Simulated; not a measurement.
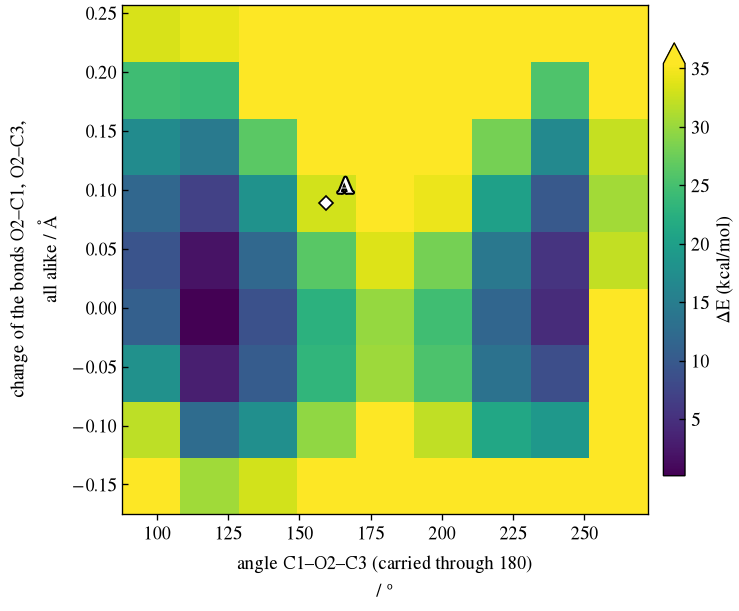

C3H5GaO, SMILES CO[C]1=[CH][GaH]1. First axis: angle C1–O2–C3 (carried through 180). Second axis: change of the bonds O2–C1, O2–C3, all alike. Nothing is relaxed (all other coordinates rigid). The grid has 9 × 9 points. Points are written as (first, second). Energies are in kcal/mol, from the relaxed molecule at the same level. Energies and slopes of some neighbouring points disagree (a jump in structure or state, or too coarse a mesh). Method: RKS PBE0-D4/def2-SVP.

Drawn: one coloured cell a grid point, one colour for all values above the top of the scale, the point A.

**Is A at rest? If not, where is it pushed?**

A, at (159.5°, 0.089 Å), is not a stationary point. The computed force is 0.63 kcal/mol for each degree towards smaller values of the first coordinate and 163 kcal/mol for each Å towards smaller values of the second coordinate.

The run behind this (10 atoms in its input) needed 17 min of wall time on one thread of Arm Neoverse N1. The host was shared with other jobs. The program was a development build.
